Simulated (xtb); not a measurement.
# CH8B5Cl (nido-2-CB5H9 (Cl for H, site d on B)): GFN1-xTB

Aim: the vertical singlet–triplet gap of CH8B5Cl (nido-2-CB5H9 (Cl for H, site d on B)) at GFN1-xTB, from 2 runs. 

The results are computed with xtb 6.7.1.

14 further runs of the same task are left out: 14 set aside as unsound or not needed.

## Step 1: The structure to begin with

The species is CH8B5Cl (15 atoms), meant as a singlet with charge 0. The shape is that of a GFN2-xTB optimisation.

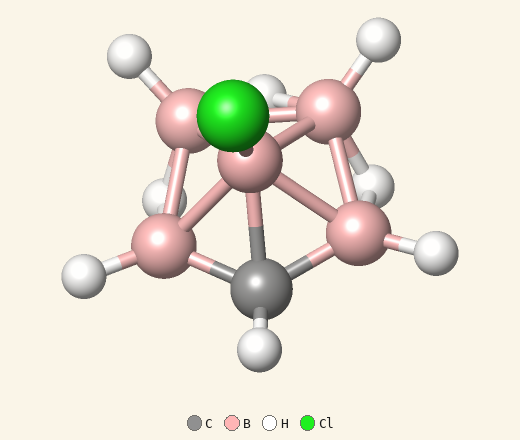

Viewed from a chosen angle; carbon grey, boron pink, hydrogen white, chlorine green.

## Step 2: Energy and gradient at GFN1-xTB

The input, detailed.inp:

```
$chrg 0
$spin 0
$end
```

The input, mol.xyz:

```xyz
15
CH8B5Cl
C     -0.907150    -1.180670     0.070030
B     -1.226890     0.047130     0.895580
B      0.939020     0.492650    -0.918900
B     -0.032830     1.321650     0.469440
B      0.552030    -0.327750     0.582040
B      0.124500    -1.105700    -1.034870
H     -1.235580    -2.150780     0.419600
H     -1.887070     0.071210     1.860430
H      2.005000     0.753460    -1.327830
H      0.275460     2.228760     1.143650
Cl     1.689050    -1.029590     1.796620
H      0.556990    -2.013180    -1.631910
H     -1.294770     1.242490     0.251320
H      0.296140     1.635590    -0.768730
H      0.146090     0.014730    -1.806470
```

Command:

```
$ xtb mol.xyz --grad -I detailed.inp --json --gfn1 > run.log
```

The log of the run (excerpt; [...] marks lines left out):

```text
* xtb version 6.7.1
[...]
[WARNING] Please study the warnings concerning your input carefully
-1- prog_main_parseArguments: The use of '--gfn1' is discouraged, please use '--gfn 1' next time
########################################################################
[...]
          :  # basis functions                  50          :
[...]
          :  # electrons                        34          :
[...]
          :  Hamiltonian                  GFN1-xTB          :
[...]
          :  net charge                          0          :
          :  unpaired electrons                  0          :
[...]
   *** convergence criteria satisfied after 9 iterations ***
[...]
         ::                     SUMMARY                     ::
         :::::::::::::::::::::::::::::::::::::::::::::::::::::
         :: total energy             -17.614453823044 Eh    ::
         :: gradient norm              0.035657624630 Eh/a0 ::
         :: HOMO-LUMO gap              5.312944028442 eV    ::
         ::.................................................::
         :: SCC energy               -17.805961741614 Eh    ::
         :: -> electrostatic           0.010079136231 Eh    ::
         :: repulsion energy           0.198511951134 Eh    ::
         :: dispersion energy         -0.007004032565 Eh    ::
         :: halogen bond corr.         0.000000000000 Eh    ::
         :: add. restraining           0.000000000000 Eh    ::
         :: total charge               0.000000000000 e     ::
         :::::::::::::::::::::::::::::::::::::::::::::::::::::
[...]
        17        2.0000           -0.4150566             -11.2943 (HOMO)
        18                         -0.2198095              -5.9813 (LUMO)
[...]
     #   Z sym  total        # sym  WBO       # sym  WBO       # sym  WBO
 ---------------------------------------------------------------------------
     1   6 C    3.930 --     6 B    1.148     2 B    1.148     7 H    0.965
                             5 B    0.530
     2   5 B    3.549 --     1 C    1.148     8 H    0.950     4 B    0.496
                             5 B    0.420    13 H    0.415
     3   5 B    3.595 --     9 H    0.943     5 B    0.624    15 H    0.545
                             6 B    0.496    14 H    0.473     4 B    0.382
     4   5 B    3.595 --    10 H    0.943     5 B    0.624    13 H    0.544
                             2 B    0.496    14 H    0.474     3 B    0.382
     5   5 B    3.561 --    11 Cl   0.909     4 B    0.624     3 B    0.624
                             1 C    0.530     6 B    0.420     2 B    0.420
     6   5 B    3.548 --     1 C    1.148    12 H    0.949     3 B    0.496
                             5 B    0.420    15 H    0.415
     7   1 H    1.001 --     1 C    0.965
[...]
          | TOTAL ENERGY              -17.614453823044 Eh   |
          | GRADIENT NORM               0.035657624630 Eh/α |
          | HOMO-LUMO GAP               5.312944028442 eV   |
           -------------------------------------------------
[...]
```

Standard error:

```text
normal termination of xtb
```

Wall time 0.038 s (1 thread of Intel Xeon 6975P-C (Granite Rapids), shared host).

## Step 3: The triplet, same level

The input, mol.xyz:

```xyz
15

C     -0.90715000    -1.18067000     0.07003000
B     -1.22689000     0.04713000     0.89558000
B      0.93902000     0.49265000    -0.91890000
B     -0.03283000     1.32165000     0.46944000
B      0.55203000    -0.32775000     0.58204000
B      0.12450000    -1.10570000    -1.03487000
H     -1.23558000    -2.15078000     0.41960000
H     -1.88707000     0.07121000     1.86043000
H      2.00500000     0.75346000    -1.32783000
H      0.27546000     2.22876000     1.14365000
Cl     1.68905000    -1.02959000     1.79662000
H      0.55699000    -2.01318000    -1.63191000
H     -1.29477000     1.24249000     0.25132000
H      0.29614000     1.63559000    -0.76873000
H      0.14609000     0.01473000    -1.80647000
```

Command:

```
$ xtb --gfn 1 --grad --uhf 2 -- mol.xyz > mol.out
```

The log of the run (excerpt; [...] marks lines left out):

```text
* xtb version 6.7.1
[...]
          :  # basis functions                  50          :
[...]
          :  # electrons                        34          :
[...]
          :  Hamiltonian                  GFN1-xTB          :
[...]
          :  net charge                          0          :
          :  unpaired electrons                  2          :
[...]
   *** convergence criteria satisfied after 13 iterations ***
[...]
         ::                     SUMMARY                     ::
         :::::::::::::::::::::::::::::::::::::::::::::::::::::
         :: total energy             -17.414858709798 Eh    ::
         :: gradient norm              0.121021866259 Eh/a0 ::
         :: HOMO-LUMO gap              0.169153451414 eV    ::
         ::.................................................::
         :: SCC energy               -17.606366628367 Eh    ::
         :: -> electrostatic           0.007341021551 Eh    ::
         :: repulsion energy           0.198511951134 Eh    ::
         :: dispersion energy         -0.007004032565 Eh    ::
         :: halogen bond corr.         0.000000000000 Eh    ::
         :: add. restraining           0.000000000000 Eh    ::
         :: total charge               0.000000000000 e     ::
         :::::::::::::::::::::::::::::::::::::::::::::::::::::
[...]
        18        0.9634           -0.2087602              -5.6807 (HOMO)
        19        0.0366           -0.2025439              -5.5115 (LUMO)
[...]
          | TOTAL ENERGY              -17.414858709798 Eh   |
          | GRADIENT NORM               0.121021866259 Eh/α |
          | HOMO-LUMO GAP               0.169153451414 eV   |
           -------------------------------------------------
[...]
```

Standard error:

```text
normal termination of xtb
```

It took 0.05 s on 1 thread of Intel Xeon 6975P-C (Granite Rapids), shared host.

## Step 4: Outcome

At GFN1-xTB:

| quantity | value |
| --- | --- |
| singlet: total energy | -17.61445 Eh |
| singlet: dipole moment | 4.75 D |
| singlet: HOMO energy | -11.29 eV |
| singlet: LUMO energy | -5.98 eV |
| singlet: HOMO–LUMO gap | 5.31 eV |
| singlet: dispersion energy | -18.39 kJ/mol |
| singlet: largest force on an atom | 0.798 eV/Å |
| triplet: total energy | -17.41486 Eh |
| triplet: dipole moment | 1.90 D |
| triplet: HOMO energy (partly filled) | -5.68 eV |
| triplet: LUMO energy | -5.51 eV |
| triplet: dispersion energy | -18.39 kJ/mol |
| triplet: largest force on an atom | 3.089 eV/Å |
| vertical energy of the triplet above the singlet | 5.431 eV |

In words: The method runs without spin polarisation, so open shells lack the exchange term that lowers high spin: such gaps come out too high and can have the wrong sign. The largest force (singlet) is 0.80 eV/Å: the shape isn't a stationary point for this species at this level. At this shape the triplet lies 5.43 eV (524 kJ/mol) above the singlet.
